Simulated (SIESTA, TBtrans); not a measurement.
# Green-function transport: 11 atomic layers of Si(001) between CoSi2(001) leads (relaxed at zero bias, lead layers held), part 2 of 3

Which level of theory is enough for the transmission of 11 atomic layers of Si(001) between CoSi2(001) leads (relaxed at zero bias, lead layers held)? The current runs along the third cell vector; the first and last atoms are layers of the leads.

SIESTA 5.4.2 and TBtrans 5.4.2; PBE, numerical atomic orbitals (DZP), PseudoDojo norm-conserving files converted to PSML; other levels are named step by step (the session's first sound run).

So far. Step 2 (Relaxation with the leads held): The path lists 8 of the run's 9 geometries; the energy of the last one is missing from the table. From the first geometry to the last the energy changes by -0.482 eV. Step 3 (Bulk run of the lead): SIESTA lists orbital radii in bohr. The longest on the lead's atoms, 6.84 bohr, is 3.62 Å, so two such orbitals overlap up to 7.24 Å; the nearest atoms of layers two apart are 12.30 Å apart.

**4. The junction at zero bias, case PBE, DZP, periodic**

This step: PBE, numerical atomic orbitals (DZP), PseudoDojo norm-conserving files converted to PSML; periodic run of the junction (SIESTA 5.4.2).

System of this step: 11 atomic layers of Si(001) between CoSi2(001) leads as built, then relaxed. The cell holds 49 atoms: 12 Co and 37 Si. Cell: a = 3.818 Å, b = 3.818 Å, c = 49.133 Å, α = 90.0°, β = 90.0°, γ = 90.0°. Regions: left electrode layer, 12 atoms (4 Co and 8 Si); scattering region, 25 atoms (4 Co and 21 Si); right electrode layer, 12 atoms (4 Co and 8 Si). The structure's axis is c.

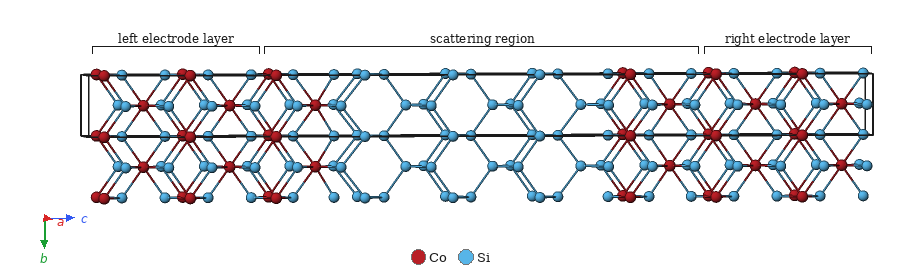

The cell of this step (cobalt red, silicon blue). 1×2×1 cells are drawn. Some periodic images of atoms are drawn too.

The junction runs as a periodic cell, and its Hamiltonian is saved for the transmission.

Input file DEV.fdf:

```
SystemLabel DEV
NumberOfAtoms 49
NumberOfSpecies 2
%block ChemicalSpeciesLabel
  1 27 Co
  2 14 Si
%endblock ChemicalSpeciesLabel
LatticeConstant 1.0 Ang
%block LatticeVectors
  3.818377 0.000000 0.000000
  0.000000 3.818377 0.000000
  0.000000 0.000000 49.132500
%endblock LatticeVectors
AtomicCoordinatesFormat Ang
%block AtomicCoordinatesAndAtomicSpecies
  0.000000 0.000000 0.675000 1
  1.909188 0.000000 2.025000 2
  0.000000 1.909188 2.025000 2
  1.909188 1.909188 3.375000 1
  1.909188 0.000000 4.725000 2
  0.000000 1.909188 4.725000 2
  0.000000 0.000000 6.075000 1
  1.909188 0.000000 7.425000 2
  0.000000 1.909188 7.425000 2
  1.909188 1.909188 8.775000 1
  1.909188 0.000000 10.125000 2
  0.000000 1.909188 10.125000 2
  0.000000 -0.000001 11.454381 1
  1.909182 -0.000002 12.748925 2
  -0.000005 1.909188 12.778278 2
  1.909185 1.909187 14.146581 1
  1.909188 -0.000002 15.310116 2
  -0.000001 1.909188 15.514765 2
  -0.000001 0.000001 17.012936 2
  1.909188 -0.000001 18.446001 2
  1.909188 1.909188 19.808781 2
  -0.000001 1.909188 21.166096 2
  -0.000000 -0.000000 22.529211 2
  1.909188 -0.000001 23.887951 2
  1.909188 1.909190 25.246982 2
  -0.000000 1.909188 26.610695 2
  -0.000000 -0.000001 27.968979 2
  1.909188 -0.000000 29.333172 2
  1.909192 1.909189 30.769947 2
  1.909190 0.000001 32.478509 2
  0.000001 1.909189 32.271083 2
  0.000002 0.000001 33.641567 1
  1.909189 -0.000002 35.043389 2
  -0.000001 1.909189 35.015026 2
  1.909187 1.909186 36.342301 1
  1.909188 -0.000002 37.685906 2
  -0.000001 1.909188 37.677816 2
  0.000000 0.000000 39.007500 1
  1.909188 0.000000 40.357500 2
  0.000000 1.909188 40.357500 2
  1.909188 1.909188 41.707500 1
  1.909188 0.000000 43.057500 2
  0.000000 1.909188 43.057500 2
  0.000000 0.000000 44.407500 1
  1.909188 0.000000 45.757500 2
  0.000000 1.909188 45.757500 2
  1.909188 1.909188 47.107500 1
  1.909188 0.000000 48.457500 2
  0.000000 1.909188 48.457500 2
%endblock AtomicCoordinatesAndAtomicSpecies
XC.Functional GGA
XC.Authors PBE
PAO.BasisSize DZP
PAO.EnergyShift 0.01 Ry
PAO.SplitNorm 0.15
Mesh.Cutoff 300 Ry
ElectronicTemperature 300 K
Spin non-polarized
MaxSCFIterations 200
SCF.MustConverge true
SCF.DM.Tolerance 0.0001
SCF.H.Tolerance 0.001 eV
SCF.Mixer.Method Pulay
SCF.Mixer.Weight 0.05
SCF.Mixer.History 10
WriteMullikenPop 1
%block kgrid.MonkhorstPack
  6 0 0 0.0
  0 6 0 0.0
  0 0 2 0.0
%endblock kgrid.MonkhorstPack
%block TS.Elecs
  Left
  Right
%endblock TS.Elecs
%block TS.Elec.Left
  HS ELEC.TSHS
  DM-init bulk
  chemical-potential Left
  semi-inf-direction -A3
  electrode-position 1
  bulk true
  Eta 0.0001 eV
  Out-of-core true
  tbt.Out-of-core false
%endblock TS.Elec.Left
%block TS.Elec.Right
  HS ELEC.TSHS
  DM-init bulk
  chemical-potential Right
  semi-inf-direction +A3
  electrode-position end -1
  bulk true
  Eta 0.0001 eV
  Out-of-core true
  tbt.Out-of-core false
%endblock TS.Elec.Right
%block TS.ChemPots
  Left
  Right
%endblock TS.ChemPots
%block TS.ChemPot.Left
  mu V/2
  contour.eq
    begin
      C-Left
      T-Left
    end
%endblock TS.ChemPot.Left
%block TS.Contour.C-Left
  part circle
  from -120.0 eV + V/2 to -10 kT + V/2
  points 40
  method g-legendre
%endblock TS.Contour.C-Left
%block TS.Contour.T-Left
  part tail
  from prev to inf
  points 10
  method g-fermi
%endblock TS.Contour.T-Left
%block TS.ChemPot.Right
  mu -V/2
  contour.eq
    begin
      C-Right
      T-Right
    end
%endblock TS.ChemPot.Right
%block TS.Contour.C-Right
  part circle
  from -120.0 eV - V/2 to -10 kT - V/2
  points 40
  method g-legendre
%endblock TS.Contour.C-Right
%block TS.Contour.T-Right
  part tail
  from prev to inf
  points 10
  method g-fermi
%endblock TS.Contour.T-Right
TS.Elecs.Neglect.Principal true
TS.Contours.Eq.Pole 2.5 eV
%block TS.Contours.nEq
  neq
%endblock TS.Contours.nEq
%block TS.Contour.nEq.neq
  part line
  from -|V|/2 - 5 kT to |V|/2 + 5 kT
  delta 0.02 eV
  method mid-rule
%endblock TS.Contour.nEq.neq
Diag.ParallelOverK true
SaveElectrostaticPotential true
DM.UseSaveDM true
SolutionMethod diagon
TS.HS.Save true
```

Command:

```
OMP_NUM_THREADS=1 mpirun -n 4 siesta DEV.fdf > periodic.scf0.out
```

The log of the run:

```text
[set-up: chosen lines alone; mixer, timer, moment and ruler lines and repeats of a warning are left out throughout]
                           *  WELCOME TO SIESTA  *
reinit: Reading from file DEV.fdf
reinit: System Label: DEV
Semicore shell(s) with  8 electrons included in the valence for Co
# WARNING: This information might be incomplete!
siesta: System type = bulk
initatomlists: Number of atoms, orbitals, and projectors:     49   709   882
redata: Spin configuration                          = none
redata: Mesh Cutoff                                 =   300.0000 Ry
redata: Max. number of SCF Iter                     =      200
Total number of electrons:   352.000000
siesta: k-grid: Number of k-points = 46
Attempting to read DM from file... Failed...
InitMesh: MESH = 40 x 40 x 512 = 819200
InitMesh: Mesh cutoff (required, used) =   300.000   300.126 Ry
[...]
iscf     Eharris(eV)        E_KS(eV)     FreeEng(eV)     dDmax    Ef(eV) dHmax(eV)
   scf:    1   -53216.050016   -53945.244359   -53945.307187  1.725406 -3.565534 79.536689
   scf:    2   -36096.919590   -48493.056324   -48493.107209  0.400915 -4.207203596.011313
   scf:    3   -53888.319325   -54152.225845   -54152.260048  0.527025 -4.168277 45.993163
   scf:    4   -54161.980707   -54181.685692   -54181.718968  0.115943 -4.196163 25.329763
   scf:    5   -54082.050383   -54164.638580   -54164.668886  0.063230 -4.386313 63.324370
   scf:    6   -54228.777002   -54221.898470   -54221.930037  0.048044 -4.484941 10.372752
   scf:    7   -54228.725984   -54227.898499   -54227.929779  0.036940 -4.552726  2.570433
   scf:    8   -54228.257345   -54228.125773   -54228.157342  0.009254 -4.551092  1.819532
   scf:    9   -54228.213742   -54228.172404   -54228.204072  0.003364 -4.549144  1.363570
   scf:   10   -54228.724438   -54228.492093   -54228.524416  0.030057 -4.530827  1.061008
   scf:   11   -54228.644078   -54228.573405   -54228.605915  0.008165 -4.529647  0.868903
   scf:   12   -54229.100787   -54228.857344   -54228.890815  0.044820 -4.514121  1.516019
   scf:   13   -54229.015452   -54228.953640   -54228.986953  0.017124 -4.518421  0.304863
   scf:   14   -54229.000128   -54228.978493   -54229.012080  0.011124 -4.515642  0.142290
   scf:   15   -54228.998269   -54228.989206   -54229.022904  0.008632 -4.513456  0.155952
   scf:   16   -54228.991495   -54228.990548   -54229.024248  0.001076 -4.512651  0.106828
   scf:   17   -54228.994005   -54228.992362   -54229.026070  0.002135 -4.511403  0.093258
   scf:   18   -54228.994083   -54228.993289   -54229.027002  0.001614 -4.510162  0.083557
   scf:   19   -54228.994929   -54228.994224   -54229.027926  0.001910 -4.508690  0.025273
   scf:   20   -54228.994492   -54228.994373   -54229.028058  0.000318 -4.508354  0.027448
   scf:   21   -54228.994463   -54228.994426   -54229.028114  0.000526 -4.508245  0.021827
   scf:   22   -54228.994672   -54228.994560   -54229.028226  0.000645 -4.507707  0.011600
   scf:   23   -54228.994777   -54228.994677   -54229.028298  0.000488 -4.507318  0.005926
   scf:   24   -54228.994734   -54228.994706   -54229.028313  0.000102 -4.507122  0.004631
   scf:   25   -54228.994746   -54228.994727   -54229.028321  0.000064 -4.507018  0.005447
   scf:   26   -54228.994770   -54228.994749   -54229.028330  0.000101 -4.506872  0.003366
   scf:   27   -54228.994781   -54228.994765   -54229.028335  0.000110 -4.506757  0.002076
   scf:   28   -54228.994788   -54228.994777   -54229.028338  0.000043 -4.506672  0.001228
   scf:   29   -54228.994781   -54228.994779   -54229.028339  0.000072 -4.506611  0.001079
   scf:   30   -54228.994782   -54228.994780   -54229.028339  0.000025 -4.506590  0.000672
SCF Convergence by DM+H criterion
max |DM_out - DM_in|         :     0.0000249329
max |H_out - H_in|      (eV) :     0.0006721282
SCF cycle converged after 30 iterations
[...]
siesta: E_KS(eV) =           -54228.9948
[...]
Max    0.404639    constrained
[...]
siesta: Final energy (eV):
siesta:  Band Struct. =   -9165.727869
siesta:       Kinetic =   23773.254106
siesta:       Hartree =  142582.349924
siesta:         Edftu =       0.000000
siesta:       Eso     =       0.000000
siesta:    Ext. field =       0.000000
siesta:         Exch. =  -10126.567546
siesta:         Corr. =    -627.681416
siesta:     Bulk bias =       0.000000
siesta:   Exch.-corr. =  -10754.248962
siesta:  Ion-electron = -309550.022019
siesta:       Ion-ion =   99719.672171
siesta:       Ekinion =       0.000000
siesta: D3 dispersion =       0.000000
siesta:         Total =  -54228.994780
siesta:         Fermi =      -4.506590
[...]
WARNING: BASIS_ENTHALPY and BASIS_HARRIS_ENTHALPY files are deprecated. They will be removed in future releases.
[...]
Job completed
Job completed
```

Wall time 7.7 min (4 MPI ranks of Arm Neoverse V2, shared host); peak memory 1.9 GiB.

This step gave:

| Property | Result |
| --- | --- |
| free energy | -54229.0283 eV |
| Fermi energy | -4.507 eV |
| orbitals | 709 |
| lead step | -0.02244 eV |

This run is periodic; the leads' self-energies come in only at the next step. Counted from each run's Fermi level, the end layer's on-site energies lie 0.022 eV from those of the bulk electrode, a small step on average. The largest force on an atom between the electrode layers is 0.40 eV/Å.

**5. T(E) at 0 V, case PBE, DZP, periodic**

This step: PBE, numerical atomic orbitals (DZP), PseudoDojo norm-conserving files converted to PSML; Hamiltonian of the periodic cell between leads' self-energies (TBtrans 5.4.2).

With the Hamiltonian fixed, the transmission follows on an energy grid along the real axis; no further self-consistency is needed.

Input file TBT.fdf:

```
TS.Voltage 0 eV
TBT.HS DEV.TSHS
%block TBT.k
  8 0 0 0.0
  0 8 0 0.0
  0 0 1 0.0
%endblock TBT.k
%block TBT.Contour.line
  from -1.02 eV to 1.02 eV
  delta 0.04 eV
  method mid-rule
%endblock TBT.Contour.line
TBT.T.Bulk true
TBT.DOS.Gf true
TBT.T.Eig 3
TBT.Elecs.Eta 0.0001 eV
%include DEV.fdf
```

Command:

```
OMP_NUM_THREADS=1 mpirun -n 4 tbtrans TBT.fdf > periodic.tbt0.out
```

The log of the run:

```text
[set-up: chosen lines alone; mixer, timer, moment and ruler lines and repeats of a warning are left out throughout]
                           *  WELCOME TO TBtrans  *
reinit: Reading from file TBT.fdf
reinit: System Label: DEV
tbt: Number of transport k-points = 34
tbt: Electronic temperature (reference)             =  300.0000 K
tbt: No applied bias
tbt:           >> Electrodes <<
tbt: >> Left
tbt:   Chemical shift                               =    0.000000 eV
tbt:   Electronic temperature                       =  300.000000 K
tbt:   Electrode self-energy imaginary Eta          =  0.1000E-03 eV
tbt: >> Right
tbt:   Chemical shift                               =    0.000000 eV
tbt:   Electronic temperature                       =  300.000000 K
tbt:   Electrode self-energy imaginary Eta          =  0.1000E-03 eV
ts:              >> TBtrans contour <<
 Left principal cell is perfect!
 Right principal cell is perfect!
Region (25): [A]-device
  [ 13 -- 37 ]
  [ 1 -- 12 ]
  [ 13 -- 19 ]
  [ 38 -- 49 ]
  [ 30 -- 37 ]
Region (4): [TRI] device region
tbt: [memory] sum of electrode and sparse: 28.507 MB
tbt: Estimated file size of DEV.TBT.nc: 4.739 MB
[...]
Currents (ensure entire Fermi function window):
Left -> Right, V [V] / I [A]:  0.00000     V /  0.00000     A
Left -> Right, V [V] / P [W]:  0.00000     V /  0.00000     W
```

It took 2.9 min on 4 MPI ranks; peak memory 0.31 GiB.

Numbers from this step:

- transmission at the Fermi level: 0.01609
- open channels of the lead: 1.296
- conductance: 0.01637 G₀
- conductance per area: 8.70e12 S/m²

One spin. The transmission by energy, zero at the Fermi level:

```
energy (eV)  transmission
     -1.000         0.195
     -0.920         0.278
     -0.800         0.194
     -0.720         0.133
     -0.600         0.119
     -0.520        0.0487
     -0.400        0.0299
     -0.320        0.0209
     -0.200        0.0153
     -0.120        0.0135
      0.000        0.0161
      0.120        0.0245
      0.200        0.0316
      0.320        0.0176
      0.400        0.0159
      0.480       0.00475
      0.600        0.0189
      0.720       0.00540
      0.800       0.00355
      0.880       0.00468
      1.000        0.0152
```

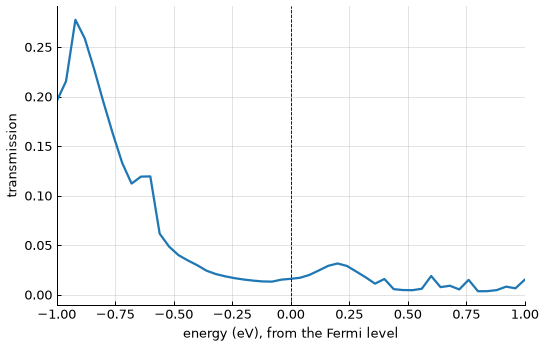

Transmission against energy.

At the mean Fermi level; k in fractions of b1, b2. Transmission by k:

```
    k1     k2   weight         t
-0.375      0  0.03125   0.01569
 -0.25      0  0.03125   0.03001
-0.125      0  0.03125   0.06257
     0      0  0.01562   0.09474
   0.5      0  0.01562   3.97e-8
-0.375  0.125  0.03125   1.06e-5
 -0.25  0.125  0.03125  0.007167
-0.125  0.125  0.03125   0.03613
     0  0.125  0.03125   0.06293
 0.125  0.125  0.03125   0.03613
  0.25  0.125  0.03125  0.007167
 0.375  0.125  0.03125   1.06e-5
   0.5  0.125  0.03125   6.03e-9
-0.375   0.25  0.03125  4.89e-11
 -0.25   0.25  0.03125   0.06337
-0.125   0.25  0.03125  0.007156
     0   0.25  0.03125   0.03081
 0.125   0.25  0.03125  0.007156
  0.25   0.25  0.03125   0.06337
 0.375   0.25  0.03125  4.89e-11
   0.5   0.25  0.03125  2.20e-12
-0.375  0.375  0.03125  5.03e-14
 -0.25  0.375  0.03125  7.01e-11
-0.125  0.375  0.03125   1.94e-5
     0  0.375  0.03125   0.03793
 0.125  0.375  0.03125   1.94e-5
  0.25  0.375  0.03125  7.01e-11
 0.375  0.375  0.03125  5.03e-14
   0.5  0.375  0.03125  1.39e-14
-0.375    0.5  0.03125  1.43e-14
 -0.25    0.5  0.03125  1.50e-12
-0.125    0.5  0.03125   5.18e-9
     0    0.5  0.01562   3.42e-8
   0.5    0.5  0.01562  4.07e-15
```

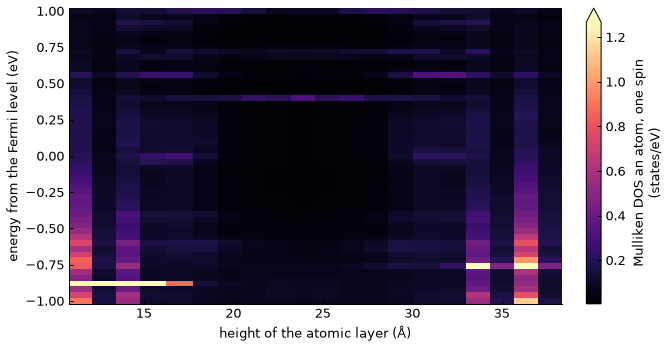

Mulliken DOS an atom, one spin over height of the atomic layer and energy from the Fermi level.

One spin. Open channels of the lead against energy, zero at the Fermi level:

```
energy (eV)  open channels of the lead
     -1.000                       1.95
     -0.880                       1.64
     -0.760                       1.89
     -0.640                       1.92
     -0.520                       2.29
     -0.400                       2.17
     -0.280                       1.80
     -0.160                       1.61
     -0.040                       1.30
      0.000                       1.30
      0.040                       1.30
      0.160                       1.17
      0.280                       1.30
      0.400                       1.30
      0.520                      0.921
      0.640                      0.812
      0.760                      0.750
      0.880                      0.750
      1.000                      0.687
```

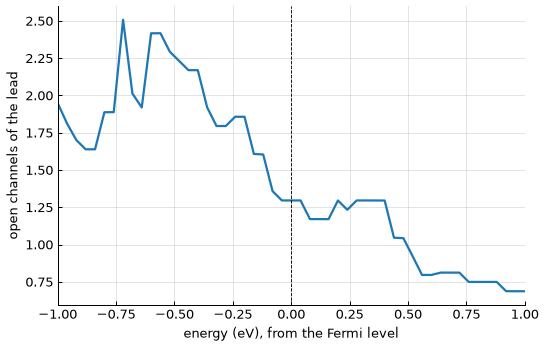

Open channels of the lead against energy.

The density of states, device has structure finer than the step of the table below, so its rows give means over 0.2 eV, whole bins alone (the curve runs from -1 to 1 eV). Peaks (eV: height): -0.88: 13.7, -0.76: 9.24, 0.40: 3.55, 0.56: 3.61.

One spin; device region. The density of states, device by energy, zero at the Fermi level; means over each step:

```
energy (eV)  density of states, device (states/eV)
       -0.8                                   6.54
       -0.6                                   4.27
       -0.4                                   3.10
       -0.2                                   2.32
        0.0                                   2.39
        0.2                                   2.06
        0.4                                   1.88
        0.6                                   1.82
        0.8                                   1.43
```

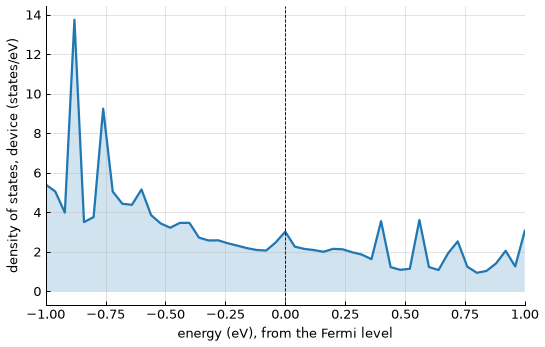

Density of states, device against energy.

Eigenchannel transmission against energy, zero at the Fermi level:

```
energy (eV)  channel 1  channel 2  channel 3
     -1.000      0.116     0.0648     0.0150
     -0.800      0.130     0.0506     0.0132
     -0.600     0.0921     0.0210    0.00643
     -0.400     0.0175    0.00955    0.00281
     -0.200    0.00939    0.00453    0.00142
      0.000     0.0129    0.00250     7.3e-4
      0.200     0.0294    0.00164     5.2e-4
      0.400     0.0141    0.00123     6.0e-4
      0.600     0.0175     9.9e-4     4.1e-4
      0.800    0.00225     8.9e-4     3.3e-4
      1.000     0.0143     8.1e-4     1.3e-4
```

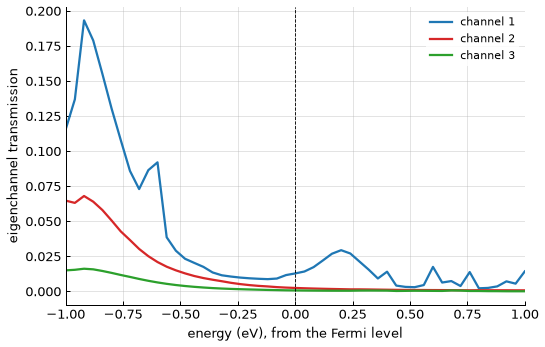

Eigenchannel transmission, plotted against energy.

The conductance is 0.0164 G0. The largest eigenchannels at the Fermi level pass 0.013, 0.0025 and 7.3e-4 (means over the transverse mesh). By hand: With G0 = 2e²/h = 77.48 µS, G = 0.0164 × 77.48 µS = 1.27 µS, a resistance of 788 kΩ a cell. Per area that is a resistance of 0.115 Ω µm². The largest transmission lies at normal incidence, 0.095.

(Part 2 of 3 ends here.)

[Logs are printed without paths, hosts, clocks, repeated set-up lines and the standing remarks that a program may print on its own settings, such as how far it seeks lower states.]

[Hosts, paths, dates, database ids (printed as entryN), source tags and the programs' standing remarks are cut or masked in the printed files.]

[The hand estimate by Mott's formula is printed only where it lies within 25 % of the full integral.]
